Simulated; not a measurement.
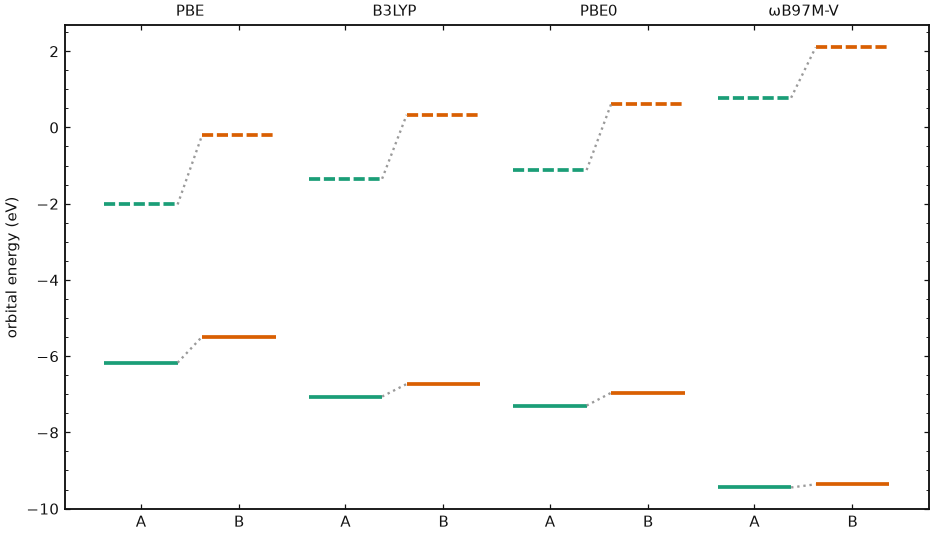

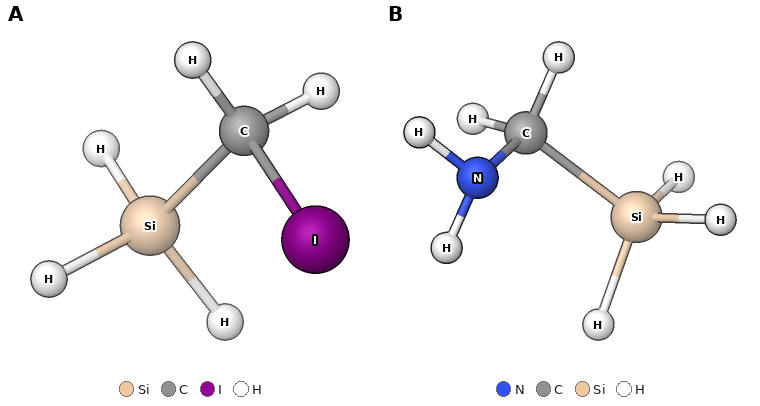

One change: A, CH₅ISi (SMILES [SiH3]CI), becomes B, CH₇NSi (SMILES NC[SiH3]). I on C is replaced by NH₂. HOMO (solid) and LUMO (dashed) computed in def2-TZVPP at PBE0-D4/def2-TZVP geometries, both minima by their frequencies, gas phase. Empty levels above zero depend strongly on the basis.

What does the change do to HOMO and LUMO?

Answer. PBE: the HOMO rises by 0.68 eV, the LUMO rises by 1.82 eV, and the separation goes from 4.15 to 5.29 eV. B3LYP: the HOMO rises by 0.33 eV, the LUMO rises by 1.68 eV, and the separation goes from 5.71 to 7.06 eV. PBE0: the HOMO rises by 0.34 eV, the LUMO rises by 1.73 eV, and the separation goes from 6.18 to 7.58 eV. ωB97M-V: the HOMO rises by 0.08 eV, the LUMO rises by 1.32 eV, and the separation goes from 10.22 to 11.46 eV.

Do the functionals agree on the effect?

Answer. They agree on the direction for both levels; the HOMO shift lies between 0.08 and 0.68 eV and the LUMO shift between 1.32 and 1.82 eV, while the separations themselves differ by up to 6.2 eV between functionals.

Note: core potentials past krypton; spin-orbit coupling is left out, and with I it can shift these values.
